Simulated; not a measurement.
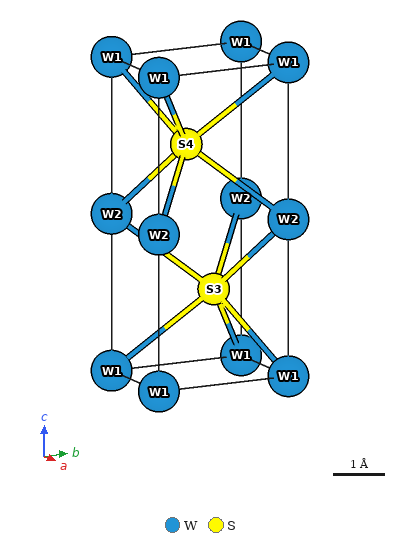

Figure 1. The structure (ball-and-stick view of the cell of the calculation, seen slightly off an axis; atoms are numbered from 1 in the order of the input). An atom can appear more than once, as a periodic image.

# Run report: WS, single-point calculation (part 1 of 3)

- system: WS (P6₃/mmc, 4 atoms in the cell)
- method: DFT r2SCAN+U, scalar-relativistic, plane waves, PAW, Ueff = 6.2 eV on W d

The structure was built on a prototype by a generator; it need not be a known phase. The run did not end well. It belongs to a series of runs on one base structure; here: volume fm: 0.86 V/V0. Figures and captions count atoms from 1; the log counts them from 0 in places.

**Input**
```yaml
crystal:
  lattice:
    - [3.645370518, 0.0, 0.0]
    - [-1.822685259, 3.1569834748, 0.0]
    - [0.0, 0.0, 6.2934675001]
  atoms:
    - { symbol: W, position: [0.0, 0.0, 0.0], spin: 1.0 }
    - { symbol: W, position: [0.0, 0.0, 0.5], spin: 1.0 }
    - { symbol: S, position: [0.3333333333, 0.6666666667, 0.25] }
    - { symbol: S, position: [0.6666666667, 0.3333333333, 0.75] }
basis:
  ecutwfc: 500
kpoints:
  mp_grid: { grid: [12, 12, 6] }
hamiltonian:
  xc: r2scan
  hubbard: { sites: [{ species: W, l: d, u_eff: 6.2 }] }
scf:
  occupations: { method: gaussian, width: 0.1 }
output:
  forces: true
  stress: true
  eigenvalues: true
  populations: true
magnetization:
  spin_polarized: true
```

Machine: 1 thread of Intel Xeon @ 2.70GHz, 189 GiB of memory available, shared host.

Command:
```bash
dft run input.yaml --threads 1 --pin off --max-ram 2560MiB --backend cpu --events-out ev --progress --plain --runs-dir out
```

**Output**
```
W: projections on atomic orbitals take those of the free atom [Kr 4d10 4f14] 5s2 5p6 5d4 6s2, of charge +0.00 (hamiltonian.pseudopotentials.projection_atoms); the dataset's partial waves leave at most 6.5e-5 of an orbital's norm unspanned inside its sphere
S: projections on atomic orbitals take those of the free atom [Ne] 3s2 3p4, of charge +0.00 (hamiltonian.pseudopotentials.projection_atoms); the dataset's partial waves leave at most 1.6e-7 of an orbital's norm unspanned inside its sphere
Engine: dft, x86_64-unknown-linux-gnu
Pseudopotentials: kind: paw
Pseudopotential: W, paw, valence charge 14, recommended cutoff 500 eV (meta_gga), W.paw
Pseudopotential: S, paw, valence charge 6, recommended cutoff 500 eV (meta_gga), S.paw
Functional definition: r2SCAN
  parameter k0 = 0.174
  parameter k1 = 0.065
  parameter a1 = 4.9479
  exchange = r2scan_x(k0 = k0, k1 = k1, a1 = a1)
  correlation = r2scan_c
Crystal: 4 atoms, lattice volume = 72.428 Å³
Basis set: ecut = 500 eV, 1823 PW (Γ), exchange–correlation on 108×108×192 points (64 copies of the dense FFT grid, shifted against one another)
Bands: 26, of which v1, the nominal top of the filled ones, is band 20 counted from 1 (19 counted from 0)
Symmetry: 24 space group operations
Space group: P63/mmc (ITA 194), of the structure as read, at distance tolerance 4.2e-5 Å
Magnetic group: BNS 194.263 (UNI 1493), of the structure as read, at distance tolerance 4.2e-5 Å
k-points: 76 of 864
Non-local potential: W, projectors of the file, l = 0: 3, l = 1: 2, l = 2: 2, l = 3: 1
Non-local potential: S, projectors of the file, l = 0: 2, l = 1: 2, l = 2: 2
PAW form: soft (Blöchl's): semilocal exchange-correlation on the pseudo side does not see the compensation charge
PAW frozen core: W, regenerated for the run's functional (the file was generated under x = pbe(κ = 0.804, μ = 0.2195149727645171), c = pbe(β = 0.06672455060314922))
PAW frozen core: S, regenerated for the run's functional (the file was generated under x = pbe(κ = 0.804, μ = 0.2195149727645171), c = pbe(β = 0.06672455060314922))
PAW one-centre angular grid: W, 590 points (default); XC on 160 Gauss nodes
PAW one-centre angular grid: S, 302 points (default); XC on 160 Gauss nodes
Initial density: superposition of atomic densities (chi_scale 0.1, normalization cell)
Starting moments: Σ|m| = 2 μB on 2 of 4 sites
Initial wavefunctions: pseudopotential atomic-orbital guess
Functional: x = r2scan, c = r2scan; τ floored in thin density (d = 2e-4 eV/Å³)
iter 1 solved again at ethr=1.63e-3 eV; its pass at ethr=3.10e-3 eV (dr2=6.54e-1 eV) is discarded
```

Cost: the r2SCAN+U single point behind this (4 atoms in its input) was stopped at its time limit after 2.6 min of wall time on one thread of Intel Xeon at 2.7 GHz. The machine was shared, so the time is rough. The program was a development build.
